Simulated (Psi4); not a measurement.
**Run report: BSiN2H5, single-point calculation**

- system: BSiN2H5, SMILES N[SiH]1BN1
- method: MP2/def2-TZVP, RHF (Psi4 1.11)

The geometry comes from this level: PBE0-D4/def2-TZVP.

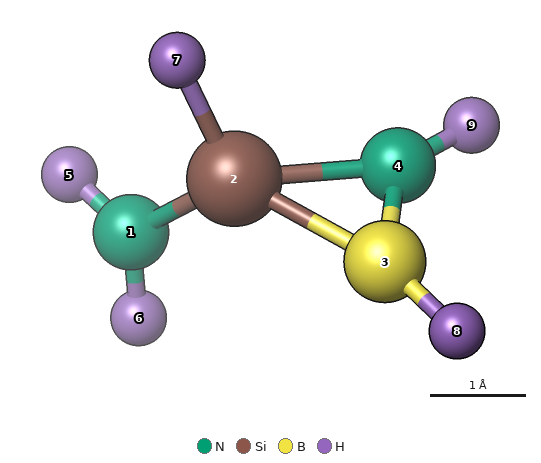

*The structure as given in the input (ball-and-stick view, seen at an oblique angle; atoms are numbered from 1 in the order of the input).*

Bond lengths as drawn: B–H 1.19 Å, B–N 1.39 Å, B–Si 1.91 Å, H–N 1.01 Å, H–Si 1.48 Å and N–Si 1.70 to 1.75 Å.

Input (input.in):
```
memory 1600 MB

molecule molecule1 {
  0 1
  N     -1.20526732     3.00107406     0.41233824
  Si     0.48925009     0.33164693     1.00249971
  B     -0.44200694    -3.07231673     0.20824782
  N      1.22926684    -1.83605790    -1.39537377
  H     -0.41819639     4.73055141     0.40232269
  H     -2.95137426     2.98066502    -0.33504844
  H      2.72347329     1.17333095     2.46647054
  H     -1.40085398    -5.10679588     0.21618467
  H      2.14294943    -2.28959217    -3.01014474
  units au
  symmetry c1
}

set basis def2-TZVP
set num_frozen_docc 8

e = energy("mp2")
```

Run on 1 thread of AMD EPYC (Zen 3), 192 GiB of memory available, shared host.

Launched with:
```bash
psi4 input.in input.out -n 1
```

The program's output:
```
Psi4 1.11 release

    SCF Algorithm Type (re)set to DF.

   => Loading Basis Set <=

    Name: DEF2-TZVP
    Role: ORBITAL
    Keyword: BASIS

         ---------------------------------------------------------
                                   SCF
                              RHF Reference
                        1 Threads,   1525 MiB Core
         ---------------------------------------------------------

  ==> Geometry <==

    Molecular point group: c1
    Full point group: C1

    Geometry (in Bohr), charge = 0, multiplicity = 1:

       Center              X                  Y                   Z               Mass
    ------------   -----------------  -----------------  -----------------  -----------------
         N           -1.333743613474     3.094533158370     0.185885192609    14.003074004430
         SI           0.360773796526     0.425106028370     0.776046662609    27.976926534650
         B           -0.570483233474    -2.978857631630    -0.018205227391    11.009305360000
         N            1.100790546526    -1.742598801630    -1.621826817391    14.003074004430
         H           -0.546672683474     4.824010508370     0.175869642609     1.007825032230
         H           -3.079850553474     3.074124118370    -0.561501487391     1.007825032230
         H            2.594996996526     1.266790048370     2.240017492609     1.007825032230
         H           -1.529330273474    -5.013336781630    -0.010268377391     1.007825032230
         H            2.014473136526    -2.196133071630    -3.236597787391     1.007825032230

  Running in c1 symmetry.

  Rotational constants: A =      0.54307  B =      0.14094  C =      0.13840 [cm^-1]
  Rotational constants: A =  16280.91107  B =   4225.29415  C =   4148.98770 [MHz]
  Nuclear repulsion =  149.962674471596983

  Charge       = 0
  Multiplicity = 1
  Electrons    = 38
  Nalpha       = 19
  Nbeta        = 19

  ==> Algorithm <==

  SCF Algorithm Type is DF.
  DIIS enabled.
  MOM disabled.
  Fractional occupation disabled.
  Guess Type is SAD.
  Energy threshold   = 1.00e-08
  Density threshold  = 1.00e-08
  Integral threshold = 1.00e-12

  ==> Primary Basis <==

  Basis Set: DEF2-TZVP
    Blend: DEF2-TZVP
    Number of shells: 66
    Number of basis functions: 160
    Number of Cartesian functions: 180
    Spherical Harmonics?: true
    Max angular momentum: 3

   => Loading Basis Set <=

    Name: (DEF2-TZVP AUX)
    Role: JKFIT
    Keyword: DF_BASIS_SCF

  ==> Integral Setup <==

  DFHelper Memory: AOs need 0.091 GiB; user supplied 1.118 GiB.
  SCF_SUBTYPE=INCORE selected. In-core MEM_DF algorithm will be used.
  Using in-core AOs.

  ==> MemDFJK: Density-Fitted J/K Matrices <==

    J tasked:                   Yes
    K tasked:                   Yes
    wK tasked:                   No
    Memory [MiB]:              1144
    Algorithm:                 Core
    Schwarz Cutoff:           1E-12
    Mask sparsity (%):       1.7734
    Fitting Condition:        1E-10

   => Auxiliary Basis Set <=

  Basis Set: (DEF2-TZVP AUX)
    Blend: DEF2-UNIVERSAL-JKFIT
    Number of shells: 143
    Number of basis functions: 447
    Number of Cartesian functions: 530
    Spherical Harmonics?: true
    Max angular momentum: 4

  Minimum eigenvalue in the overlap matrix is 3.5738100126E-04.
  Reciprocal condition number of the overlap matrix is 5.0150394008E-05.
    Using symmetric orthogonalization.

  ==> Pre-Iterations <==

  SCF Guess: Superposition of Atomic Densities via on-the-fly atomic UHF (no occupation information).

   -------------------------
    Irrep   Nso     Nmo
   -------------------------
     A        160     160
   -------------------------
    Total     160     160
   -------------------------

  ==> Iterations <==

                           Total Energy        Delta E     RMS |[F,P]|

   @DF-RHF iter SAD:  -424.71927835083193   -4.24719e+02   0.00000e+00
   @DF-RHF iter   1:  -425.34577186871780   -6.26494e-01   3.93484e-03 ADIIS/DIIS
   @DF-RHF iter   2:  -425.46937186253035   -1.23600e-01   2.24183e-03 ADIIS/DIIS
   @DF-RHF iter   3:  -425.52194575512510   -5.25739e-02   2.99756e-04 ADIIS/DIIS
   @DF-RHF iter   4:  -425.52346402853306   -1.51827e-03   1.02666e-04 ADIIS/DIIS
   @DF-RHF iter   5:  -425.52363423750359   -1.70209e-04   2.40029e-05 DIIS
   @DF-RHF iter   6:  -425.52364531269927   -1.10752e-05   7.60949e-06 DIIS
   @DF-RHF iter   7:  -425.52364691188342   -1.59918e-06   1.77839e-06 DIIS
   @DF-RHF iter   8:  -425.52364705107294   -1.39190e-07   5.48515e-07 DIIS
   @DF-RHF iter   9:  -425.52364706706061   -1.59877e-08   1.98753e-07 DIIS
   @DF-RHF iter  10:  -425.52364706913181   -2.07120e-09   4.83423e-08 DIIS
   @DF-RHF iter  11:  -425.52364706925044   -1.18632e-10   1.32960e-08 DIIS
   @DF-RHF iter  12:  -425.52364706925806   -7.61702e-12   3.23664e-09 DIIS
  Energy and wave function converged.

  ==> Post-Iterations <==

    Orbital Energies [Eh]
    ---------------------

    Doubly Occupied:

       1A    -68.773601     2A    -15.541899     3A    -15.536463
       4A     -7.589876     5A     -6.119298     6A     -4.226985
       7A     -4.226034     8A     -4.225875     9A     -1.154763
      10A     -1.130362    11A     -0.760150    12A     -0.674652
      13A     -0.657539    14A     -0.597607    15A     -0.531278
      16A     -0.487222    17A     -0.428914    18A     -0.418294
      19A     -0.341829

    Virtual:

      20A      0.107640    21A      0.134593    22A      0.136825
      23A      0.150238    24A      0.171025    25A      0.182389
      26A      0.190845    27A      0.206101    28A      0.235415
      29A      0.242195    30A      0.264108    31A      0.294896
      32A      0.308726    33A      0.361701    34A      0.384021
      35A      0.425263    36A      0.442339    37A      0.453012
      38A      0.466126    39A      0.499210    40A      0.528107
      41A      0.541384    42A      0.554500    43A      0.577085
      44A      0.596385    45A      0.619328    46A      0.638007
      47A      0.664508    48A      0.670651    49A      0.690480
      50A      0.697557    51A      0.718442    52A      0.733431
      53A      0.768516    54A      0.794576    55A      0.819889
      56A      0.897926    57A      0.915436    58A      0.954118
      59A      0.996360    60A      1.048259    61A      1.080858
      62A      1.156604    63A      1.163588    64A      1.204039
      65A      1.226305    66A      1.248208    67A      1.258552
      68A      1.284533    69A      1.320496    70A      1.363493
      71A      1.379892    72A      1.399750    73A      1.446873
      74A      1.458738    75A      1.506124    76A      1.530727
      77A      1.554528    78A      1.567180    79A      1.646050
      80A      1.699345    81A      1.747042    82A      1.758323
      83A      1.776988    84A      1.806799    85A      1.870958
      86A      1.878996    87A      1.918537    88A      1.943632
      89A      1.992724    90A      2.016883    91A      2.049535
      92A      2.106654    93A      2.122189    94A      2.144542
      95A      2.168038    96A      2.205781    97A      2.223256
      98A      2.232223    99A      2.261178   100A      2.270405
     101A      2.302871   102A      2.309334   103A      2.421693
     104A      2.476848   105A      2.483447   106A      2.502265
     107A      2.548207   108A      2.566117   109A      2.655654
     110A      2.703444   111A      2.745774   112A      2.767232
     113A      2.840546   114A      2.856783   115A      2.895695
     116A      2.936819   117A      2.965807   118A      2.983716
     119A      3.053997   120A      3.129873   121A      3.173752
     122A      3.247687   123A      3.322368   124A      3.423437
     125A      3.577320   126A      3.649399   127A      3.687620
     128A      3.873962   129A      4.063018   130A      4.407474
     131A      4.488920   132A      4.557787   133A      4.626085
     134A      4.690100   135A      4.719429   136A      4.767690
     137A      4.913212   138A      4.956883   139A      4.972260
     140A      5.070920   141A      5.225673   142A      5.272155
     143A      5.295468   144A      5.320099   145A      5.342132
     146A      5.357814   147A      5.495383   148A      5.511015
     149A      5.600352   150A      5.635624   151A      5.721709
     152A      6.072753   153A      6.143631   154A      6.836746
     155A      6.973769   156A      7.555122   157A     12.301004
     158A     15.465087   159A     33.079036   160A     33.261797

    Final Occupation by Irrep:
              A
    DOCC [    19 ]
    NA   [    19 ]
    NB   [    19 ]

  @DF-RHF Final Energy:  -425.52364706925806

   => Energetics <=

    Nuclear Repulsion Energy =            149.9626744715969835
    One-Electron Energy =                -884.1273599763600259
    Two-Electron Energy =                 308.6410384355049814
    Total Energy =                       -425.5236470692580610

Computation Completed

Properties will be evaluated at   0.000000,   0.000000,   0.000000 [a0]

Properties computed using the SCF density matrix

 Multipole Moments:

 ------------------------------------------------------------------------------------
     Multipole            Electronic (a.u.)      Nuclear  (a.u.)        Total (a.u.)
 ------------------------------------------------------------------------------------

 L = 1.  Multiply by 2.5417464519 to convert [e a0] to [Debye]
 Dipole X            :          0.0099546            0.0213621            0.0313167
 Dipole Y            :         -1.9593834            2.4761916            0.5168082
 Dipole Z            :          0.1499366           -0.6704448           -0.5205081
 Magnitude           :                                                    0.7341663

 ------------------------------------------------------------------------------------

	total time  =          4 seconds =       0.07 minutes

  //>>>>>>>>>>>>>>>>>>>>>>>>>>>>>>>>>>>//
  //               DFMP2               //
  //<<<<<<<<<<<<<<<<<<<<<<<<<<<<<<<<<<<//

   => Loading Basis Set <=

    Name: (DEF2-TZVP AUX)
    Role: RIFIT
    Keyword: DF_BASIS_MP2

	 --------------------------------------------------------
	                          DF-MP2
	      2nd-Order Density-Fitted Moller-Plesset Theory
	              RMP2 Wavefunction,   1 Threads

	 --------------------------------------------------------

   => Auxiliary Basis Set <=

  Basis Set: (DEF2-TZVP AUX)
    Blend: DEF2-TZVP-RI
    Number of shells: 130
    Number of basis functions: 416
    Number of Cartesian functions: 511
    Spherical Harmonics?: true
    Max angular momentum: 4

	 --------------------------------------------------------
	                 NBF =   160, NAUX =   416
	 --------------------------------------------------------
	   CLASS    FOCC     OCC    AOCC    AVIR     VIR    FVIR
	   PAIRS       8      19      11     141     141       0
	 --------------------------------------------------------

	-----------------------------------------------------------
	 ==================> DF-MP2 Energies <====================
	-----------------------------------------------------------
	 Reference Energy          =    -425.5236470692580610 [Eh]
	 Singles Energy            =      -0.0000000000000000 [Eh]
	 Same-Spin Energy          =      -0.1457711640153594 [Eh]
	 Opposite-Spin Energy      =      -0.4761779452656220 [Eh]
	 Correlation Energy        =      -0.6219491092809815 [Eh]
	 Total Energy              =    -426.1455961785390514 [Eh]
	-----------------------------------------------------------
	 ================> DF-SCS-MP2 Energies <==================
	-----------------------------------------------------------
	 SCS Same-Spin Scale       =       0.3333333333333333 [-]
	 SCS Opposite-Spin Scale   =       1.2000000000000000 [-]
	 SCS Same-Spin Energy      =      -0.0485903880051198 [Eh]
	 SCS Opposite-Spin Energy  =      -0.5714135343187464 [Eh]
	 SCS Correlation Energy    =      -0.6200039223238663 [Eh]
	 SCS Total Energy          =    -426.1436509915819215 [Eh]
	-----------------------------------------------------------

	total time  =          0 seconds =       0.00 minutes

    Psi4 run time: 0:00:04.67
```

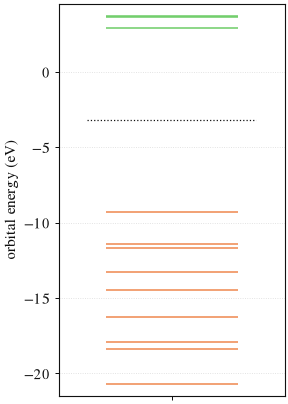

*Orbital energies near the frontier (SCF reference); the dotted line parts filled from empty levels, and levels within 0.02 eV of each other stand side by side.*

Highest filled −9.30 eV, lowest empty 2.93 eV, 12.23 eV apart.

Summary:

| quantity | value |
| --- | --- |
| outcome | converged |
| total energy | −426.145596 hartree |
| SCF energy | −425.523647 hartree |
| MP2 energy | −426.145596 hartree |
| correlation energy | −0.621949 hartree |
| basis functions | 160 |
| HOMO of the SCF reference | −9.30 eV |
| LUMO of the SCF reference | 2.93 eV |
| wall time | 6.6 s |
| peak memory | 0.29 GiB |
